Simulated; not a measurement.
**Geometry relaxation, with input and output: Hf₄S₈O (part 1 of 3)**

- system: Hf₄S₈O (slab, 13 atoms in the cell)
- method: DFT PBE+D3(BJ), scalar-relativistic, plane waves, PAW, PAW set soft_1, spin-polarised

The input holds or restrains some coordinates. Forces given for the steps count only the free coordinates. Figures and captions count atoms from 1; the log counts them from 0 in places.

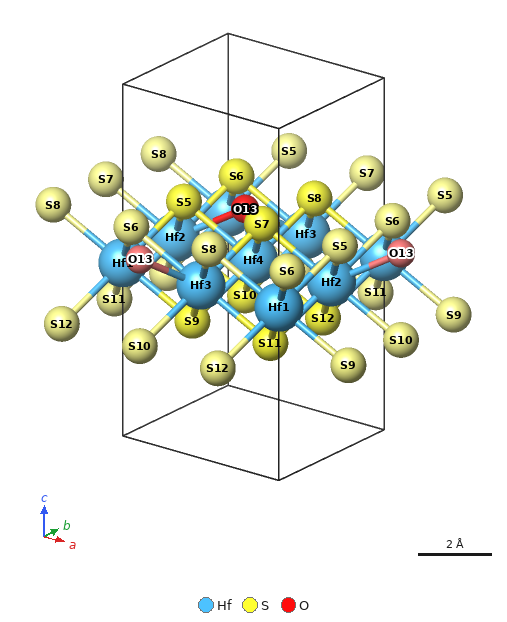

The starting structure (ball-and-stick view of the cell of the calculation, with the vacuum cut short, seen slightly off an axis; neighbours outside the cell are drawn fainter; atoms are numbered from 1 in the order of the input). An atom can appear more than once, as a periodic image.

### Input file
```yaml
crystal:
  lattice:
    - [7.2368783256, 1.0e-10, 0.0]
    - [-3.6184391629, 6.267320474, 0.0]
    - [0.0, 0.0, 18.4110910079]
  atoms:
    - { symbol: Hf, position: [0.0, 0.0, 0.2963184258] }
    - { symbol: Hf, position: [0.0, 0.5, 0.2963184258] }
    - { symbol: Hf, position: [0.5, 0.0, 0.2963184258] }
    - { symbol: Hf, position: [0.5, 0.5, 0.2963184258] }
    - { symbol: S, position: [0.1666666667, 0.3333333333, 0.3753765057] }
    - { symbol: S, position: [0.1666666667, 0.8333333333, 0.3753765057] }
    - { symbol: S, position: [0.6666666667, 0.3333333333, 0.3753765057] }
    - { symbol: S, position: [0.6666666667, 0.8333333333, 0.3753765057] }
    - { symbol: S, position: [0.3333333333, 0.1666666667, 0.2172603459] }
    - { symbol: S, position: [0.3333333333, 0.6666666667, 0.2172603459] }
    - { symbol: S, position: [0.8333333333, 0.1666666667, 0.2172603459] }
    - { symbol: S, position: [0.8333333333, 0.6666666667, 0.2172603459] }
    - { symbol: O, position: [0.3333333333, 0.6666666667, 0.3498066104], spin: 2.0 }
basis:
  ecutwfc: 420
kpoints:
  mp_grid: { grid: [6, 6, 1] }
hamiltonian:
  xc: pbe
  pseudopotentials: { kind: paw, paw: { folder: soft_1 } }
  dispersion: d3bj
scf:
  occupations: { method: gaussian, width: 0.05 }
output:
  forces: true
  eigenvalues: true
  populations: true
  write_density: true
  write_potential: true
  elf: true
  volumetric_format: npy
magnetization:
  spin_polarized: true
relax:
  adjacent_minimum: "off"
  f_tol: 0.025
  max_steps: 16
  constraints:
    - { sites: [0, 1, 2, 3, 4, 5, 6, 7, 8, 9, 10, 11] }
    - { sites: [12], fix: xy }
efield:
  axis: 3
  dipole_correction: true
  ramp_width: 0.04
```

Hardware: 4 threads of Arm Neoverse V2, 24 GiB of memory available, shared host.

Command:
```bash
dft run input.yaml --threads 4 --pin off --max-ram 12288MiB --backend cpu --events-out ev --progress --plain --runs-dir out
```

### Output
```
Engine: dft, aarch64-unknown-linux-gnu
Pseudopotentials: kind: paw
Pseudopotential: Hf, paw, valence charge 26, recommended cutoff 420 eV (normal), [file]
Pseudopotential: S, paw, valence charge 6, recommended cutoff 420 eV (normal), [file]
Pseudopotential: O, paw, valence charge 6, recommended cutoff 420 eV (normal), [file]
Functional definition: PBE
  parameter kappa = 0.804
  parameter beta = 0.06672455060314922
  exchange = pbe_x(kappa = kappa, mu = beta*pi^2/3)
  correlation = pbe_c(beta = beta)
Crystal: 13 atoms, lattice volume = 835.050 Å³
Basis set: ecut = 420 eV, 16249 PW (Γ), exchange–correlation on 100×100×250 points (8 copies of the dense FFT grid, shifted against one another)
Bands: 96, of which v1, the nominal top of the filled ones, is band 79 counted from 1 (78 counted from 0)
Symmetry: 6 space group operations
k-points: 7 of 36 (time reversal used)
Non-local potential: Hf, projectors of the file, l = 0: 3, l = 1: 2, l = 2: 2, l = 3: 3
Non-local potential: S, projectors of the file, l = 0: 2, l = 1: 2, l = 2: 1
Non-local potential: O, projectors of the file, l = 0: 2, l = 1: 2, l = 2: 1
PAW form: soft (Blöchl's): semilocal exchange-correlation on the pseudo side does not see the compensation charge
PAW one-centre angular grid: Hf, 590 points (default); XC on 64 Gauss nodes
PAW one-centre angular grid: S, 110 points (default); XC on 64 Gauss nodes
PAW one-centre angular grid: O, 110 points (default); XC on 64 Gauss nodes
Initial density: superposition of atomic densities (neutral atoms: chi_scale 0, normalization atom)
Starting moments: Σ|m| = 2 μB on 1 of 13 sites
Initial wavefunctions: pseudopotential atomic-orbital guess
Functional: x = pbe(κ = 0.804, μ = 0.2195149727645171), c = pbe(β = 0.06672455060314922)
SCF iter   1: F=—  HF=-70690.069197 eV  |F-HF|=—  |Δ(HF+E_count)|=         —  Δρ=1.85e-2 (↑1.66e-2 ↓1.85e-2)  dr2=1.12e1  dr2_m=6.53e-1  M=1.975 μB ∫|m|=1.985 μB  β_m=1.00  ethr=3.10e-3  p=-0.000 e·Å  D=-8.35e-7 V/Å  ΔV_dip=0.00 eV  dr2_dipole=1.86e-2  V_vac-E_F(+/−)=6.93/6.93 eV  ⟨swp⟩=8.1  Hψ=6197  notcnv=0  defer=9
Mixer restart at iter 1: flushing history
efield: sawtooth ramp at fractional position 0.7763 (placed from the atoms, in the widest stretch of the axis that holds none; the zero of the levels goes with the place), width 0.0400; the density the first Hamiltonian is built on has a dipole p = -0.000 e·Å; the dipole correction subtracts the counter field D = -8.35e-7 V/Å, which shifts the + side's vacuum level by +0.00 eV against the − side's; the planar-averaged density in the ramp window peaks in size at 1.9e-6 e/Å³
preconditioner: auto → LDOS  [metal: Δε(μ)=0.038 eV  Ē_g=11.612 eV  σ=0.050 eV  W_gap=0.40  n_scr=138 (ndim 8)  ℏωp=14.4 eV  f_vac=0.656  D(μ)=8.63/eV (n_scr^D=38)]
spin=Collinear: LDOS preconditioning applied to the charge; magnetization (m = ρ↑ − ρ↓) channel mixes plain (no charge-response kernel on spin).
SCF iter   2: F=—  HF=-70688.662483 eV  |F-HF|=—  |Δ(HF+E_count)|=    1.41e0  Δρ=1.15e-2 (↑9.12e-3 ↓1.15e-2)  dr2=3.82e0  dr2_m=1.63e-1  M=1.403 μB ∫|m|=1.474 μB  β_m=0.46  ethr=3.10e-3  p=0.045 e·Å  D=9.85e-3 V/Å  ΔV_dip=-0.18 eV  dr2_dipole=1.11e-2  V_vac-E_F(+/−)=6.46/6.65 eV  ⟨swp⟩=3.0  Hψ=2339  notcnv=0  defer=145
density mixer auto → msr1: a metal under ldos (density of states about μ 0.41 of a free-electron gas's, 138 screened modes)
SCF iter   3: F=—  HF=-70688.844774 eV  |F-HF|=—  |Δ(HF+E_count)|=   1.82e-1  Δρ=5.27e-3 (↑5.04e-3 ↓5.27e-3)  dr2=6.49e-1  dr2_m=7.96e-2  M=0.596 μB ∫|m|=0.792 μB  β_m=0.65  ethr=2.42e-3  p=0.076 e·Å  D=1.65e-2 V/Å  ΔV_dip=-0.30 eV  dr2_dipole=2.28e-3  V_vac-E_F(+/−)=5.94/6.24 eV  ⟨swp⟩=3.0  Hψ=2511  notcnv=0  defer=144
SCF iter   4: F=—  HF=-70689.073202 eV  |F-HF|=—  |Δ(HF+E_count)|=   2.28e-1  Δρ=2.69e-3 (↑2.24e-3 ↓2.69e-3)  dr2=1.59e-1  dr2_m=3.18e-2  M=0.339 μB ∫|m|=0.440 μB  β_m=0.63  ethr=4.10e-4  p=0.113 e·Å  D=2.45e-2 V/Å  ΔV_dip=-0.45 eV  dr2_dipole=1.87e-2  V_vac-E_F(+/−)=5.92/6.37 eV  ⟨swp⟩=3.1  Hψ=2107  notcnv=0  defer=144
SCF iter   5: F=—  HF=-70689.100703 eV  |F-HF|=—  |Δ(HF+E_count)|=         —  Δρ=2.32e-3 (↑2.08e-3 ↓2.32e-3)  dr2=2.75e-2  dr2_m=3.41e-2  M=0.065 μB ∫|m|=0.179 μB  β_m=0.63  ethr=1.01e-4  p=0.077 e·Å  D=1.67e-2 V/Å  ΔV_dip=-0.31 eV  dr2_dipole=1.08e-3  V_vac-E_F(+/−)=5.93/6.24 eV  ⟨swp⟩=2.7  Hψ=2400  notcnv=0  defer=144
SCF iter   6: F=—  HF=-70689.100084 eV  |F-HF|=—  |Δ(HF+E_count)|=   6.19e-4  Δρ=6.57e-4 (↑4.41e-4 ↓6.57e-4)  dr2=3.46e-3  dr2_m=1.75e-3  M=0.051 μB ∫|m|=0.095 μB  β_m=0.71  ethr=1.74e-5  p=0.090 e·Å  D=1.95e-2 V/Å  ΔV_dip=-0.36 eV  dr2_dipole=3.76e-4  V_vac-E_F(+/−)=5.91/6.27 eV  ⟨swp⟩=2.6  Hψ=2332  notcnv=0  defer=144
SCF iter   7: F=—  HF=-70689.101706 eV  |F-HF|=—  |Δ(HF+E_count)|=   1.62e-3  Δρ=3.19e-4 (↑2.95e-4 ↓3.19e-4)  dr2=1.26e-3  dr2_m=6.15e-4  M=0.034 μB ∫|m|=0.057 μB  β_m=0.65  ethr=2.19e-6  p=0.080 e·Å  D=1.74e-2 V/Å  ΔV_dip=-0.32 eV  dr2_dipole=1.65e-4  V_vac-E_F(+/−)=5.94/6.26 eV  ⟨swp⟩=2.9  Hψ=2392  notcnv=0  defer=144
SCF iter   8: F=—  HF=-70689.101832 eV  |F-HF|=—  |Δ(HF+E_count)|=   1.26e-4  Δρ=1.74e-4 (↑1.48e-4 ↓1.74e-4)  dr2=1.75e-4  dr2_m=1.86e-4  M=0.026 μB ∫|m|=0.039 μB  β_m=0.61  ethr=8.00e-7  p=0.086 e·Å  D=1.87e-2 V/Å  ΔV_dip=-0.34 eV  dr2_dipole=7.56e-6  V_vac-E_F(+/−)=5.93/6.27 eV  ⟨swp⟩=2.0  Hψ=2272  notcnv=0  defer=144
SCF iter   9: F=—  HF=-70689.101908 eV  |F-HF|=—  |Δ(HF+E_count)|=   7.68e-5  Δρ=7.62e-5 (↑6.51e-5 ↓7.62e-5)  dr2=2.22e-5  dr2_m=3.59e-5  M=0.019 μB ∫|m|=0.025 μB  β_m=0.72  ethr=1.11e-7  p=0.085 e·Å  D=1.83e-2 V/Å  ΔV_dip=-0.34 eV  dr2_dipole=1.87e-6  V_vac-E_F(+/−)=5.93/6.27 eV  ⟨swp⟩=3.0  Hψ=2532  notcnv=0  defer=144
SCF iter  10: F=—  HF=-70689.101942 eV  |F-HF|=—  |Δ(HF+E_count)|=   3.39e-5  Δρ=4.01e-5 (↑3.75e-5 ↓4.01e-5)  dr2=1.07e-5  dr2_m=1.07e-5  M=0.013 μB ∫|m|=0.016 μB  β_m=0.84  ethr=1.40e-8  p=0.085 e·Å  D=1.84e-2 V/Å  ΔV_dip=-0.34 eV  dr2_dipole=4.13e-7  V_vac-E_F(+/−)=5.93/6.27 eV  ⟨swp⟩=3.0  Hψ=2837  notcnv=0  defer=144
SCF iter  11: F=—  HF=-70689.101958 eV  |F-HF|=—  |Δ(HF+E_count)|=   1.55e-5  Δρ=2.34e-5 (↑2.34e-5 ↓2.24e-5)  dr2=6.30e-6  dr2_m=3.51e-6  M=0.008 μB ∫|m|=0.009 μB  β_m=0.91  ethr=6.78e-9  p=0.085 e·Å  D=1.85e-2 V/Å  ΔV_dip=-0.34 eV  dr2_dipole=2.68e-8  V_vac-E_F(+/−)=5.93/6.27 eV  ⟨swp⟩=3.0  Hψ=2660  notcnv=0  defer=144
SCF iter  12: F=—  HF=-70689.101964 eV  |F-HF|=—  |Δ(HF+E_count)|=   5.93e-6  Δρ=1.14e-5 (↑9.98e-6 ↓1.14e-5)  dr2=2.97e-6  dr2_m=5.88e-7  M=0.003 μB ∫|m|=0.004 μB  β_m=0.84  ethr=3.99e-9  p=0.085 e·Å  D=1.85e-2 V/Å  ΔV_dip=-0.34 eV  dr2_dipole=9.73e-11  V_vac-E_F(+/−)=5.93/6.27 eV  ⟨swp⟩=3.0  Hψ=2771  notcnv=0  defer=144
SCF iter  13: F=—  HF=-70689.101964 eV  |F-HF|=—  |Δ(HF+E_count)|=   8.15e-7  Δρ=4.61e-6 (↑4.61e-6 ↓3.76e-6)  dr2=4.32e-7  dr2_m=9.49e-8  M=0.001 μB ∫|m|=0.001 μB  β_m=0.73  ethr=1.88e-9  p=0.085 e·Å  D=1.84e-2 V/Å  ΔV_dip=-0.34 eV  dr2_dipole=1.47e-8  V_vac-E_F(+/−)=5.93/6.27 eV  ⟨swp⟩=2.2  Hψ=2231  notcnv=0  defer=144
SCF iter  14: F=-70689.101965 eV  HF=-70689.101965 eV  |F-HF|=3.84e-8  |Δ(HF+E_count)|=   9.08e-8  Δρ=1.50e-6 (↑1.50e-6 ↓1.33e-6)  dr2=5.45e-8  dr2_m=1.03e-8  M=0.000 μB ∫|m|=0.000 μB  ethr=2.74e-10  p=0.085 e·Å  D=1.85e-2 V/Å  ΔV_dip=-0.34 eV  dr2_dipole=8.86e-9  V_vac-E_F(+/−)=5.93/6.27 eV  ⟨swp⟩=20.0  Hψ=13934  notcnv=0
WARN: the starting moments were not kept: the SCF closed with an absolute magnetisation of 4.3e-4 μB, where they sum to 2 μB in size (1 site). That is at most 0.1 of that sum. Measured as dr2_m measures the in/out step, that magnetisation stands 2.3e-8 eV from none, at or under the dr2_threshold of 1.6e-5 eV: it is no larger than a step whose dr2_m would equal this threshold. The system may hold no moment; this SCF shows only that its start led to no more than that. To try another start: raise the starting moments (crystal.atoms[].spin, magnetization.per_species, magnetization.initial_magnetization, or on a non-collinear deck that types none of these the spinor_matrix: blocks that start its atoms; where the total moment is fixed, keep their sum and leave initial_magnetization as it is; typed ones take the place of any that the run laid by itself, positive ones on a crystal's lanthanoids without a Hubbard term where scf.initial_density.shell_occupations: [] is typed) or, if the notice of its spin-set hold's release reads "site moments contracting" or "site moments show no strong build", lengthen the hold (scf.mixing.spin_hold: { on: { confirm: 4 } }). Each may lead to a state that holds a moment. A second SCF, from the converged charge density, with the starting moments and any scf.initial_density.shell_occupations laid on it anew, would have followed, and was not run: the deck does not ask for one (magnetization.retry_lost_moments is false, the default). To let it run, set magnetization.retry_lost_moments: true and run the deck again, where that key's refused combinations let it; where memory then withholds it, that run's warning says so.
SCF 1 converged in 14 iterations: F = -70689.101965 eV  dr2 = 5.45e-8
  greatest PAW one-centre occupation: 0.999 electrons in one spin orbital (limit 2), on the Hf atom at site 0 (counted from 0), in its partial waves of l = 0
relax step   1: F+E_penalty+E_count = -70689.10196462 eV  Δ(F+E_penalty+E_count) = +0.000e0 eV  max|allowed force component| = 2.001e0 eV/Å  Δτ_max = 0.0000 Å  (14 SCF iters, dr2 threshold 1.56e-5 eV, accepted)
Initial density: handed on by an earlier stage of this run
Starting moments: Σ|m| = 2 μB on 1 of 13 sites; this step starts from the density that it was given
Initial wavefunctions: those handed on with the density
iter 1 solved again at ethr=6.54e-5 eV; its pass at ethr=3.10e-3 eV (dr2=1.03e-1 eV) is discarded
```
